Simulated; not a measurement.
# Calculations on C₄H₈FN

## 1. Relaxation

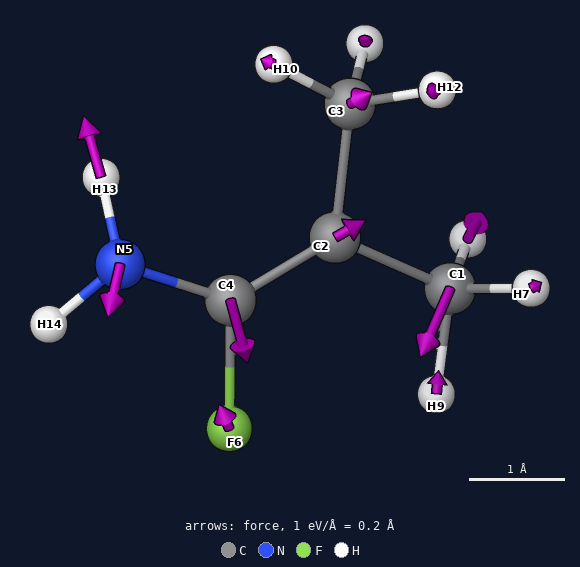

Starting geometry of C4H8FN with the computed forces as purple arrows. Style: ball-and-stick. Shown at a tilt.

The run was meant to prepare an end point of a later path (torsion) calculation, from a guessed geometry; whether the relaxed structure still is that end point isn't judged here.

Method: RKS PBE/def2-SVP. Set-up: no spin polarisation; force threshold 0.015 eV/Å; at most 40 steps.

### Is this structure relaxed? If not, where do the atoms go?

It isn't relaxed: the largest force vector, on a C atom, is 4.58 eV/Å. The final displacements have little in common with the starting forces (cosine between the two patterns 0.07). Over 14 accepted moves (16 points after the start) the energy falls by 13.8 kcal/mol. Largest force component: 3.9 eV/Å at the start, 0.0094 eV/Å at the end. The line search rejected the trial steps at points 8, 13 of the run, counted from 0. The atom that moves furthest after the best rigid fit is an H atom (0.62 Å). By element the largest moves are H 0.62 Å, N 0.17 Å, C 0.13 Å, F 0.12 Å. Near-neighbour distances that change, for instance: C–H 1.034 → 1.113 Å, C–F 1.426 → 1.358 Å, H–N 0.957 → 1.021 Å, C–N 1.343 → 1.389 Å. Bond angles that change, for instance: H–C–H 112.4° → 106.2°, C–C–C 126.9° → 121.1°, C–C–F 114.7° → 120.3°. Among other motions, groups turn about C–N by about 25°. The run took 38 s on 2 threads of Arm Neoverse V2, on a shared host, peak memory 0.16 GiB.

## 2. Relaxation

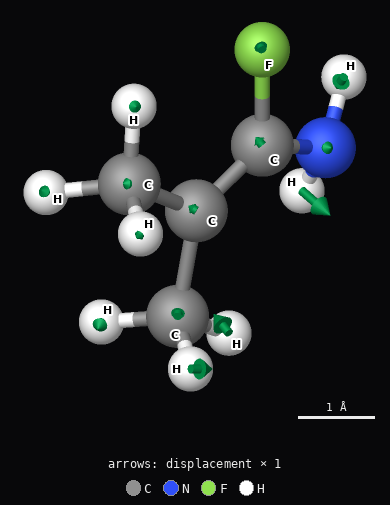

This is a relaxation of C4H8FN. The starting structure is drawn; green arrows show the displacements, at their true length. The two geometries are superimposed by the best rigid fit.

Style: ball-and-stick. Shown from a free direction.

The run was meant to prepare an end point of a later path (torsion) calculation, from a guessed geometry; whether the relaxed structure still is that end point isn't judged here.

Method: RKS PBE/def2-SVP.

Input file:
```yaml
crystal:
  periodic: [false, false, false]
  atoms:
    - { symbol: C, position_ang: [-0.7757, -0.7881, 1.3638] }
    - { symbol: C, position_ang: [-0.0674, -0.0952, 0.2275] }
    - { symbol: C, position_ang: [1.3674, -0.4296, 0.1785] }
    - { symbol: C, position_ang: [-0.5977, 0.7433, -0.6437] }
    - { symbol: "N", position_ang: [-1.82232, 1.28237, -0.75637] }
    - { symbol: F, position_ang: [0.3211, 1.2693, -1.5995] }
    - { symbol: H, position_ang: [-0.3802, -0.4365, 2.3215] }
    - { symbol: H, position_ang: [-0.7161, -1.8161, 1.266] }
    - { symbol: H, position_ang: [-1.8826, -0.4632, 1.396] }
    - { symbol: H, position_ang: [1.9525, 0.1119, -0.5584] }
    - { symbol: H, position_ang: [1.5241, -1.5019, 0.03] }
    - { symbol: H, position_ang: [1.8869, -0.1764, 1.1685] }
    - { symbol: H, position_ang: [-2.27579, 1.35068, 0.08391] }
    - { symbol: H, position_ang: [-1.79982, 2.15377, -1.2815] }
basis:
  gaussian: { orbitals: def2-SVP }
hamiltonian:
  xc: pbe
relax:
  f_tol: 0.015
  max_steps: 40
```

Run as
```bash
dft run input.yaml --threads 2 --pin off --max-ram 3072MiB --backend cpu --events-out ev --progress --plain --runs-dir out
```

Question: Which element moves most?

Answer: Hydrogen: up to 0.60 Å, against 0.16 Å for carbon.

Question: Describe the change and its energy.

Answer: The largest move after the best rigid fit is that of H13, 0.60 Å. By element the largest moves are H 0.60 Å, C 0.16 Å, F 0.15 Å, N 0.14 Å. Near-neighbour distances that change, for instance: C1–H8 1.034 → 1.114 Å, C4–F6 1.426 → 1.358 Å, N5–H13 0.957 → 1.021 Å, C4–N5 1.343 → 1.389 Å. Among the angles between lasting bonds that change: H7–C1–H8 112.4° → 106.2°, C2–C4–F6 114.7° → 120.4°, C1–C2–C4 126.9° → 121.7°. Among other motions, groups turn about C4–N5 by about 25°. Over 10 accepted moves (13 points after the start) the energy falls by 0.617 eV. Largest force component: 3.9 eV/Å at the start, 0.013 eV/Å at the end. The line search rejected the trial steps at points 3, 7, 11 of the run, counted from 0.

## 3. Path

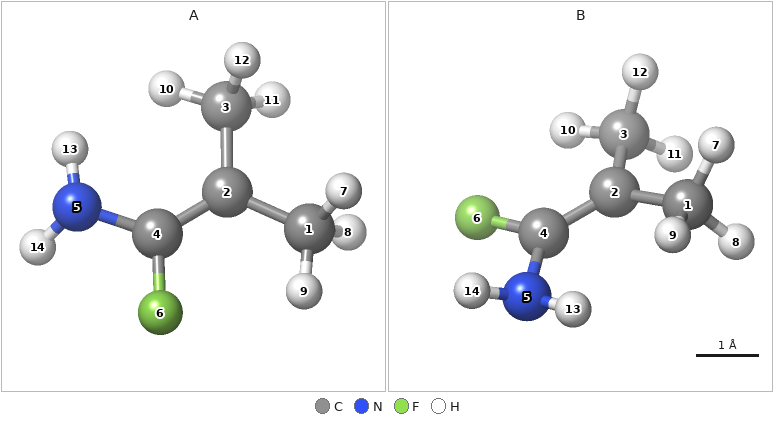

The two relaxed end points of a path for C₄H₈FN. Style: ball-and-stick. Shown at a tilt.

Theory: RKS PBE/def2-SVP.

Input
```yaml
crystal:
  periodic: [false, false, false]
  atoms:
    - { symbol: C, position_ang: [-0.82782, -0.756172, 1.396307] }
    - { symbol: C, position_ang: [-0.085436, -0.150614, 0.23451] }
    - { symbol: C, position_ang: [1.381622, -0.471386, 0.114946] }
    - { symbol: C, position_ang: [-0.70821, 0.681893, -0.637675] }
    - { symbol: "N", position_ang: [-0.167293, 1.479512, -1.638152] }
    - { symbol: F, position_ang: [-2.046141, 0.893741, -0.547114] }
    - { symbol: H, position_ang: [-0.369575, -0.461767, 2.367735] }
    - { symbol: H, position_ang: [-0.794264, -1.8683, 1.36156] }
    - { symbol: H, position_ang: [-1.889425, -0.448466, 1.41522] }
    - { symbol: H, position_ang: [1.810902, -0.205815, -0.873524] }
    - { symbol: H, position_ang: [1.556848, -1.560519, 0.256269] }
    - { symbol: H, position_ang: [1.993254, 0.045156, 0.889844] }
    - { symbol: H, position_ang: [0.831117, 1.334751, -1.795537] }
    - { symbol: H, position_ang: [-0.69848, 1.458688, -2.51539] }
basis:
  gaussian: { orbitals: def2-SVP }
hamiltonian:
  xc: pbe
neb:
  order_check: false
  images: 5
  f_tol: 0.05
  max_iterations: 60
  initial_path: idpp
  final_atoms:
    - { symbol: C, position_ang: [-0.79178567, -0.51549449, 1.12164464] }
    - { symbol: C, position_ang: [0.2438808, -0.11873234, 0.10202698] }
    - { symbol: C, position_ang: [1.64870141, -0.61466911, 0.32030594] }
    - { symbol: C, position_ang: [-0.07773344, 0.61603967, -0.99277489] }
    - { symbol: "N", position_ang: [-1.32801672, 0.99483513, -1.46502152] }
    - { symbol: F, position_ang: [0.8881631, 1.01928323, -1.85779371] }
    - { symbol: H, position_ang: [-0.40247863, -0.3684479, 2.153125] }
    - { symbol: H, position_ang: [-1.07277774, -1.59116032, 1.04583195] }
    - { symbol: H, position_ang: [-1.72898038, 0.07498008, 1.04833737] }
    - { symbol: H, position_ang: [2.33139967, -0.29158085, -0.48694682] }
    - { symbol: H, position_ang: [1.68278595, -1.7267711, 0.37150106] }
    - { symbol: H, position_ang: [2.06203526, -0.24685416, 1.28644979] }
    - { symbol: H, position_ang: [-2.09849343, 0.77069401, -0.83318952] }
    - { symbol: H, position_ang: [-1.36960118, 1.96858015, -1.78449727] }
```

Launched with:
```bash
dft run input.yaml --threads 2 --pin off --max-ram 3072MiB --backend cpu --events-out ev --progress --plain --runs-dir out
```

> Predict the minimum-energy path and its barrier.

The two ends have the same energy, and the highest point, image 3, lies 2.24 eV above the start. The motion is a rotation about the C2–C4 bond by about 180°. No bond forms or breaks between the ends. Bond angles that change up to the highest image, for instance: C4–N5–H14 113.7° → 122.4°, H13–N5–H14 111.8° → 120.5°. The band converged in 26 iterations. The largest component of the band force went from 1.8 to 0.038 eV/Å. The climbing image converged on the top of the path. Its vibrational analysis gives one imaginary mode (477i cm⁻¹), as a transition state must have.

Energies of the converged images:

```csv
image,path (Å),E (eV)
0,0.00,0.000
1,1.25,0.056
2,2.49,0.816
3,3.74,2.243
4,5.31,0.493
5,6.89,0.020
6,8.47,0.000
```

The geometry at the top of the path:

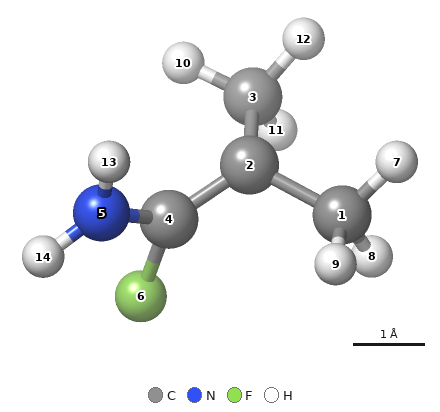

Cost: 4.3 min on 2 threads of Arm Neoverse V2, with other jobs on the host, peak memory 0.16 GiB.
